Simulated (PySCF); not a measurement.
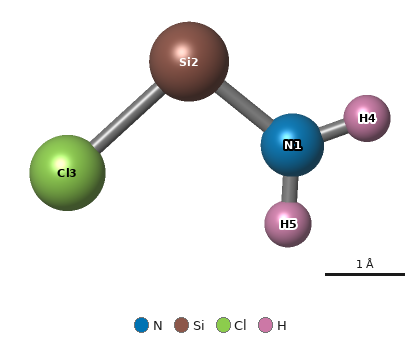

Figure 1. The structure as given in the input (ball-and-stick view, seen on its broad side; atoms are numbered from 1 in the order of the input).

SiNH₂Cl: geometry relaxation

The run: geometry relaxation of SiNH₂Cl, SMILES N[Si]Cl. Method and program: HF/aug-pc-1, RHF (PySCF 2.14.0).

The geometry comes from this level: PBE0-D4/def2-TZVP. Figures and captions count atoms from 1; the log counts them from 0 in places.

## What the program printed
```
#|     Arguments passed to driver run_optimizer():      |#
convergence_set           GAU_TIGHT
customengine              <pyscf.geomopt.geometric_solver.PySCFEngine object>
maxiter                   60
----------------------------------------------------------
Custom engine selected.
Bonds will be generated from interatomic distances less than 1.20 times sum of covalent radii
15 internal coordinates being used (instead of 15 Cartesians)
Internal coordinate system (atoms numbered from 1):
Distance 1-2
Distance 1-4
Distance 1-5
Distance 2-3
Angle 2-1-5
Angle 4-1-5
Angle 1-2-3
Out-of-Plane 1-2-4-5
Dihedral 4-1-2-3
Dihedral 5-1-2-3
Translation-X 1-5
Translation-Y 1-5
Translation-Z 1-5
Rotation-A 1-5
Rotation-B 1-5
Rotation-C 1-5
<class 'geometric.internal.Distance'> : 4
<class 'geometric.internal.Angle'> : 3
<class 'geometric.internal.OutOfPlane'> : 1
<class 'geometric.internal.Dihedral'> : 2
<class 'geometric.internal.TranslationX'> : 1
<class 'geometric.internal.TranslationY'> : 1
<class 'geometric.internal.TranslationZ'> : 1
<class 'geometric.internal.RotationA'> : 1
<class 'geometric.internal.RotationB'> : 1
<class 'geometric.internal.RotationC'> : 1
> ===== Optimization Info: ====
> Job type: Energy minimization
> Maximum number of optimization cycles: 60
> Initial / maximum trust radius (Angstrom): 0.100 / 0.300
> Convergence Criteria:
> Will converge when all 5 criteria are reached:
>  |Delta-E| < 1.00e-06
>  RMS-Grad  < 1.00e-05
>  Max-Grad  < 1.50e-05
>  RMS-Disp  < 4.00e-05
>  Max-Disp  < 6.00e-05
> === End Optimization Info ===

Geometry optimization cycle 1
Cartesian coordinates (Angstrom)
 Atom        New coordinates             dX        dY        dZ
   N  -0.148200   0.583400  -0.233900    0.000000  0.000000  0.000000
  Si  -0.116200  -0.341800   1.192600    0.000000  0.000000  0.000000
  Cl   0.649000  -2.124500   0.377300    0.000000  0.000000  0.000000
   H  -0.473300   1.538600  -0.227400    0.000000  0.000000  0.000000
   H   0.138600   0.270600  -1.150000    0.000000  0.000000  0.000000

WARN: Mole.unit (angstrom) is changed to Bohr

converged SCF energy = -804.076798866367
--------------- RHF_Scanner gradients ---------------
         x                y                z
0 N     0.0005975014    -0.0059793000     0.0072584057
1 Si     0.0024056291    -0.0059556644    -0.0019642222
2 Cl    -0.0025959744     0.0062587133     0.0024046679
3 H    -0.0031433458     0.0089577821     0.0005363628
4 H     0.0027361897    -0.0032815309    -0.0082352142
----------------------------------------------
cycle 1: E = -804.076798866  dE = -804.077  norm(grad) = 0.0190286
Step    0 : Gradient = 8.510e-03/9.508e-03 (rms/max) Energy = -804.0767988664
Hessian Eigenvalues: 2.30000e-02 3.05834e-02 5.00000e-02 ... 3.58224e-01 4.60358e-01 4.61355e-01

Geometry optimization cycle 2
Cartesian coordinates (Angstrom)
 Atom        New coordinates             dX        dY        dZ
   N  -0.149754   0.588698  -0.235204   -0.001554  0.005298 -0.001304
  Si  -0.117020  -0.337869   1.190038   -0.000820  0.003931 -0.002562
  Cl   0.653311  -2.138398   0.379310    0.004311 -0.013898  0.002010
   H  -0.470483   1.533900  -0.233588    0.002817 -0.004700 -0.006188
   H   0.133846   0.279969  -1.141957   -0.004754  0.009369  0.008043
converged SCF energy = -804.077110514761
--------------- RHF_Scanner gradients ---------------
         x                y                z
0 N    -0.0003255378     0.0012337713    -0.0004624471
1 Si     0.0012008763    -0.0028507195    -0.0011903283
2 Cl    -0.0009256465     0.0019455612     0.0013485632
3 H     0.0003925244    -0.0008478853    -0.0005350659
4 H    -0.0003422164     0.0005192724     0.0008392781
----------------------------------------------
cycle 2: E = -804.077110515  dE = -0.000311648  norm(grad) = 0.00464098
Step    1 : Displace = 1.014e-02/1.469e-02 (rms/max) Trust = 1.000e-01 (=) Grad = 2.076e-03/3.314e-03 (rms/max) E (change) = -804.0771105148 (-3.116e-04) Quality = 1.030
Hessian Eigenvalues: 2.30000e-02 3.05834e-02 5.00000e-02 ... 3.57702e-01 4.60833e-01 5.50195e-01

Geometry optimization cycle 3
Cartesian coordinates (Angstrom)
 Atom        New coordinates             dX        dY        dZ
   N  -0.148937   0.587000  -0.236475    0.000816 -0.001697 -0.001271
  Si  -0.119277  -0.332489   1.192242   -0.002257  0.005380  0.002203
  Cl   0.653640  -2.137388   0.375915    0.000328  0.001010 -0.003395
   H  -0.470541   1.532026  -0.230058   -0.000058 -0.001874  0.003530
   H   0.135015   0.277150  -1.143024    0.001169 -0.002819 -0.001067
converged SCF energy = -804.077139801502
--------------- RHF_Scanner gradients ---------------
         x                y                z
0 N     0.0000256143     0.0005777669    -0.0011189144
1 Si     0.0002496907    -0.0006731711    -0.0001097548
2 Cl    -0.0003399819     0.0008093342     0.0003325957
3 H     0.0002191726    -0.0008666004     0.0003766848
4 H    -0.0001544957     0.0001526703     0.0005193887
----------------------------------------------
cycle 3: E = -804.077139802  dE = -2.92867e-05  norm(grad) = 0.0020623
Step    2 : Displace = 4.078e-03/6.241e-03 (rms/max) Trust = 1.414e-01 (+) Grad = 9.223e-04/1.260e-03 (rms/max) E (change) = -804.0771398015 (-2.929e-05) Quality = 1.090
Hessian Eigenvalues: 2.30000e-02 3.05833e-02 5.00000e-02 ... 3.59764e-01 4.63776e-01 5.04637e-01

Geometry optimization cycle 4
Cartesian coordinates (Angstrom)
 Atom        New coordinates             dX        dY        dZ
   N  -0.149731   0.587893  -0.234023   -0.000794  0.000893  0.002452
  Si  -0.119792  -0.331945   1.193923   -0.000515  0.000544  0.001681
  Cl   0.654765  -2.138911   0.372833    0.001125 -0.001523 -0.003082
   H  -0.470513   1.534347  -0.234168    0.000028  0.002321 -0.004110
   H   0.135170   0.274917  -1.139966    0.000155 -0.002234  0.003058
converged SCF energy = -804.07714588154
--------------- RHF_Scanner gradients ---------------
         x                y                z
0 N     0.0000408876    -0.0002538620     0.0002289833
1 Si    -0.0000329161     0.0000937050     0.0000057701
2 Cl     0.0000445262    -0.0001030397    -0.0000486078
3 H    -0.0000360133     0.0001897957    -0.0001435060
4 H    -0.0000164844     0.0000734010    -0.0000426395
----------------------------------------------
cycle 4: E = -804.077145882  dE = -6.08004e-06  norm(grad) = 0.000456948
Step    3 : Displace = 3.480e-03/4.737e-03 (rms/max) Trust = 2.000e-01 (+) Grad = 2.044e-04/3.443e-04 (rms/max) E (change) = -804.0771458815 (-6.080e-06) Quality = 0.812
Hessian Eigenvalues: 2.30000e-02 3.05833e-02 5.00000e-02 ... 3.59902e-01 4.69467e-01 5.10068e-01

Geometry optimization cycle 5
Cartesian coordinates (Angstrom)
 Atom        New coordinates             dX        dY        dZ
   N  -0.149620   0.587858  -0.234522    0.000111 -0.000035 -0.000499
  Si  -0.119726  -0.331924   1.193554    0.000066  0.000021 -0.000369
  Cl   0.654630  -2.138843   0.373400   -0.000135  0.000069  0.000567
   H  -0.470590   1.534052  -0.233271   -0.000077 -0.000295  0.000897
   H   0.135206   0.275157  -1.140560    0.000036  0.000240 -0.000595
converged SCF energy = -804.077146150559
--------------- RHF_Scanner gradients ---------------
         x                y                z
0 N     0.0000026789    -0.0000215929     0.0000237682
1 Si    -0.0000031394     0.0000115666    -0.0000040256
2 Cl     0.0000029824    -0.0000099734     0.0000020207
3 H    -0.0000026997     0.0000097370    -0.0000031347
4 H     0.0000001777     0.0000102626    -0.0000186287
----------------------------------------------
cycle 5: E = -804.077146151  dE = -2.69019e-07  norm(grad) = 4.33007e-05
Step    4 : Displace = 6.415e-04/9.506e-04 (rms/max) Trust = 2.828e-01 (+) Grad = 1.936e-05/3.222e-05 (rms/max) E (change) = -804.0771461506 (-2.690e-07) Quality = 1.005
Hessian Eigenvalues: 2.30000e-02 3.05833e-02 5.00000e-02 ... 3.59808e-01 4.71681e-01 5.02989e-01

Geometry optimization cycle 6
Cartesian coordinates (Angstrom)
 Atom        New coordinates             dX        dY        dZ
   N  -0.149629   0.587864  -0.234488   -0.000009  0.000006  0.000034
  Si  -0.119736  -0.331917   1.193594   -0.000011  0.000007  0.000041
  Cl   0.654616  -2.138731   0.373279   -0.000014  0.000111 -0.000121
   H  -0.470578   1.534051  -0.233331    0.000012 -0.000001 -0.000060
   H   0.135228   0.275033  -1.140454    0.000021 -0.000124  0.000106
converged SCF energy = -804.077146154965
--------------- RHF_Scanner gradients ---------------
         x                y                z
0 N     0.0000028996    -0.0000113736     0.0000049671
1 Si    -0.0000007949     0.0000032233    -0.0000015394
2 Cl    -0.0000006182     0.0000017512     0.0000001260
3 H     0.0000008449    -0.0000011033    -0.0000024291
4 H    -0.0000023313     0.0000075024    -0.0000011247
----------------------------------------------
cycle 6: E = -804.077146155  dE = -4.40605e-09  norm(grad) = 1.58149e-05
Step    5 : Displace = 1.107e-04/1.654e-04 (rms/max) Trust = 3.000e-01 (+) Grad = 7.073e-06/1.275e-05 (rms/max) E (change) = -804.0771461550 (-4.406e-09) Quality = 1.198
Hessian Eigenvalues: 2.30000e-02 3.05831e-02 5.00000e-02 ... 3.73226e-01 4.71891e-01 5.23432e-01

Geometry optimization cycle 7
Cartesian coordinates (Angstrom)
 Atom        New coordinates             dX        dY        dZ
   N  -0.149637   0.587884  -0.234482   -0.000008  0.000019  0.000006
  Si  -0.119737  -0.331916   1.193598   -0.000001  0.000001  0.000003
  Cl   0.654618  -2.138721   0.373253    0.000002  0.000010 -0.000026
   H  -0.470581   1.534071  -0.233350   -0.000003  0.000020 -0.000019
   H   0.135238   0.274982  -1.140419    0.000010 -0.000051  0.000035
converged SCF energy = -804.077146155638
--------------- RHF_Scanner gradients ---------------
         x                y                z
0 N     0.0000005055    -0.0000015876     0.0000001897
1 Si     0.0000000446    -0.0000000418    -0.0000001575
2 Cl    -0.0000001759     0.0000004481     0.0000001209
3 H    -0.0000001895     0.0000006011    -0.0000000803
4 H    -0.0000001848     0.0000005802    -0.0000000728
----------------------------------------------
cycle 7: E = -804.077146156  dE = -6.72458e-10  norm(grad) = 1.96638e-06
Step    6 : Displace = 3.453e-05/6.164e-05 (rms/max) Trust = 3.000e-01 (=) Grad = 8.794e-07/1.677e-06 (rms/max) E (change) = -804.0771461556 (-6.725e-10) Quality = 1.141
Hessian Eigenvalues: 2.30000e-02 3.05830e-02 4.99756e-02 ... 3.70480e-01 4.72211e-01 5.25729e-01

Geometry optimization cycle 8
Cartesian coordinates (Angstrom)
 Atom        New coordinates             dX        dY        dZ
   N  -0.149638   0.587886  -0.234481   -0.000001  0.000002  0.000001
  Si  -0.119738  -0.331915   1.193598   -0.000000  0.000001  0.000001
  Cl   0.654618  -2.138721   0.373250    0.000000  0.000000 -0.000002
   H  -0.470581   1.534073  -0.233353    0.000000  0.000002 -0.000003
   H   0.135239   0.274977  -1.140415    0.000001 -0.000005  0.000004
converged SCF energy = -804.077146155657
--------------- RHF_Scanner gradients ---------------
         x                y                z
0 N     0.0000000455    -0.0000000121    -0.0000001921
1 Si    -0.0000000077     0.0000001119    -0.0000001580
2 Cl    -0.0000000132    -0.0000000018     0.0000000705
3 H     0.0000000680    -0.0000002736     0.0000001201
4 H    -0.0000000926     0.0000001757     0.0000001595
----------------------------------------------
cycle 8: E = -804.077146156  dE = -1.98952e-11  norm(grad) = 4.90489e-07
```

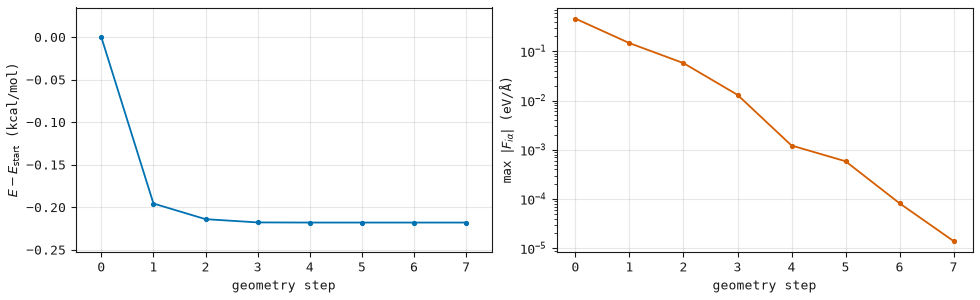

Figure 2. Progress of the relaxation, step by step (steps are counted from 0).

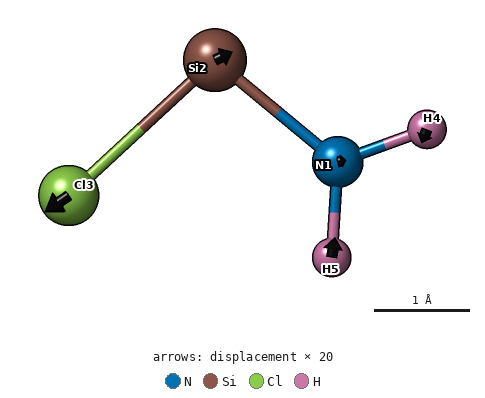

Figure 3. The starting structure with the displacements as black arrows, magnified 20 times (ball-and-stick view, seen at a tilt). The two geometries are laid on each other by the best rigid fit. The largest move after the best rigid fit is that of Cl3, 0.016 Å. By element the largest moves are Cl 0.016 Å, H 0.011 Å, Si 0.011 Å, N 0.005 Å. Distances before and after: Si2–Cl3 2.104 → 2.130 Å, N1–H4 1.009 → 0.999 Å. Over 7 geometry steps the energy falls by 0.22 kcal/mol. Largest force component: 0.46 eV/Å at the start, under 0.0001 eV/Å at the end. (Atoms are counted from 1 in the order of the input.)

```
Step    7 : Displace = 3.653e-06/6.185e-06 (rms/max) Trust = 3.000e-01 (=) Grad = 2.194e-07/3.064e-07 (rms/max) E (change) = -804.0771461557 (-1.990e-11) Quality = 3.340
Hessian Eigenvalues: 2.30000e-02 3.05830e-02 4.99756e-02 ... 3.70480e-01 4.72211e-01 5.25729e-01
Converged! =D

converged: True
N          -0.14963842        0.58788581       -0.23448066
Si         -0.11973796       -0.33191467        1.19359840
Cl          0.65461795       -2.13872061        0.37325029
H          -0.47058061        1.53407263       -0.23335303
H           0.13523904        0.27497685       -1.14041500
converged SCF energy = -804.077146155657
total energy: -804.07714616 hartree
```

## Trajectory as extended XYZ (Å, eV, eV/Å), 8 frames, from step=0 to step=7
```
5
Properties=species:S:1:pos:R:3:forces:R:3 step=0 energy=-21880.04435
N    -0.1482    0.5834   -0.2339   -0.0307   0.3075  -0.3732
Si   -0.1162   -0.3418    1.1926   -0.1237   0.3063   0.1010
Cl    0.6490   -2.1245    0.3773    0.1335  -0.3218  -0.1237
H    -0.4733    1.5386   -0.2274    0.1616  -0.4606  -0.0276
H     0.1386    0.2706   -1.1500   -0.1407   0.1687   0.4235
5
Properties=species:S:1:pos:R:3:forces:R:3 step=1 energy=-21880.05283
N    -0.1498    0.5887   -0.2352    0.0167  -0.0634   0.0238
Si   -0.1170   -0.3379    1.1900   -0.0618   0.1466   0.0612
Cl    0.6533   -2.1384    0.3793    0.0476  -0.1000  -0.0693
H    -0.4705    1.5339   -0.2336   -0.0202   0.0436   0.0275
H     0.1338    0.2800   -1.1420    0.0176  -0.0267  -0.0432
5
Properties=species:S:1:pos:R:3:forces:R:3 step=2 energy=-21880.05362
N    -0.1489    0.5870   -0.2365   -0.0013  -0.0297   0.0575
Si   -0.1193   -0.3325    1.1922   -0.0128   0.0346   0.0056
Cl    0.6536   -2.1374    0.3759    0.0175  -0.0416  -0.0171
H    -0.4705    1.5320   -0.2301   -0.0113   0.0446  -0.0194
H     0.1350    0.2772   -1.1430    0.0079  -0.0079  -0.0267
5
Properties=species:S:1:pos:R:3:forces:R:3 step=3 energy=-21880.05379
N    -0.1497    0.5879   -0.2340   -0.0021   0.0131  -0.0118
Si   -0.1198   -0.3319    1.1939    0.0017  -0.0048  -0.0003
Cl    0.6548   -2.1389    0.3728   -0.0023   0.0053   0.0025
H    -0.4705    1.5343   -0.2342    0.0019  -0.0098   0.0074
H     0.1352    0.2749   -1.1400    0.0008  -0.0038   0.0022
5
Properties=species:S:1:pos:R:3:forces:R:3 step=4 energy=-21880.05380
N    -0.1496    0.5879   -0.2345   -0.0001   0.0011  -0.0012
Si   -0.1197   -0.3319    1.1936    0.0002  -0.0006   0.0002
Cl    0.6546   -2.1388    0.3734   -0.0002   0.0005  -0.0001
H    -0.4706    1.5341   -0.2333    0.0001  -0.0005   0.0002
H     0.1352    0.2752   -1.1406    0.0000  -0.0005   0.0010
5
Properties=species:S:1:pos:R:3:forces:R:3 step=5 energy=-21880.05380
N    -0.1496    0.5879   -0.2345   -0.0001   0.0006  -0.0003
Si   -0.1197   -0.3319    1.1936    0.0000  -0.0002   0.0001
Cl    0.6546   -2.1387    0.3733    0.0000  -0.0001   0.0000
H    -0.4706    1.5341   -0.2333    0.0000   0.0001   0.0001
H     0.1352    0.2750   -1.1405    0.0001  -0.0004   0.0001
5
Properties=species:S:1:pos:R:3:forces:R:3 step=6 energy=-21880.05380
N    -0.1496    0.5879   -0.2345    0.0000   0.0001   0.0000
Si   -0.1197   -0.3319    1.1936    0.0000   0.0000   0.0000
Cl    0.6546   -2.1387    0.3733    0.0000   0.0000   0.0000
H    -0.4706    1.5341   -0.2334    0.0000   0.0000   0.0000
H     0.1352    0.2750   -1.1404    0.0000   0.0000   0.0000
5
Properties=species:S:1:pos:R:3:forces:R:3 step=7 energy=-21880.05380
N    -0.1496    0.5879   -0.2345    0.0000   0.0000   0.0000
Si   -0.1197   -0.3319    1.1936    0.0000   0.0000   0.0000
Cl    0.6546   -2.1387    0.3733    0.0000   0.0000   0.0000
H    -0.4706    1.5341   -0.2334    0.0000   0.0000   0.0000
H     0.1352    0.2750   -1.1404    0.0000   0.0000   0.0000
```

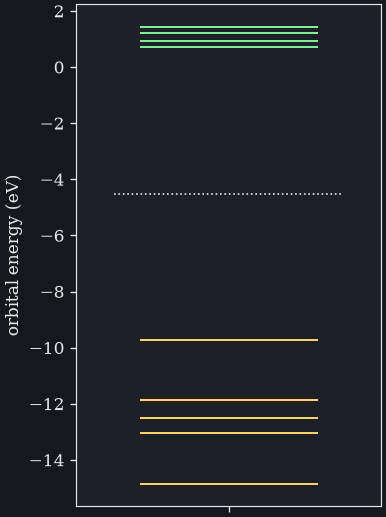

Figure 4. Orbital energies near the frontier; the dotted line parts filled from empty levels, and levels within 0.02 eV of each other stand side by side. Highest filled −9.74 eV, lowest empty 0.72 eV, 10.46 eV apart.

The run was set up as follows.

## Input (run.py)
```python
# N[Si]Cl
from pyscf import gto, scf
from pyscf.geomopt.geometric_solver import kernel as optimise

molecule = gto.M(
    atom='geometry.xyz',
    spin=0,
    verbose=3,
    max_memory=1860,
    basis='aug-pc-1',
)

myscf = scf.RHF(molecule)
myscf.conv_tol = 1e-10
converged, mol_eq = optimise(myscf, maxsteps=60, convergence_set='GAU_TIGHT')
print('converged:', converged)
print(mol_eq.tostring())

myscf.reset(mol_eq)
molecule = mol_eq
myscf.kernel()
if not myscf.converged:
    myscf = myscf.newton().run(myscf.mo_coeff, myscf.mo_occ)
energy = myscf.e_tot
print(f'total energy: {energy:.8f} hartree')
```

## File geometry.xyz
```
5
ClH2NSi
N     -0.148200     0.583400    -0.233900
Si    -0.116200    -0.341800     1.192600
Cl     0.649000    -2.124500     0.377300
H     -0.473300     1.538600    -0.227400
H      0.138600     0.270600    -1.150000
```

Command:
```bash
OMP_NUM_THREADS=1 python run.py
```

## Key numbers

```json
{"quantity": "outcome", "value": "converged"}
{"quantity": "total energy", "value": "−804.077146 hartree"}
{"quantity": "basis functions", "value": "95"}
{"quantity": "HOMO", "value": "−9.74 eV"}
{"quantity": "LUMO", "value": "0.72 eV"}
{"quantity": "dipole moment", "value": "2.88 D"}
{"quantity": "hardware", "value": "1 thread of Arm Neoverse V1, 24 GiB of memory available, shared host"}
{"quantity": "wall time", "value": "53 s"}
{"quantity": "peak memory", "value": "0.22 GiB"}
```
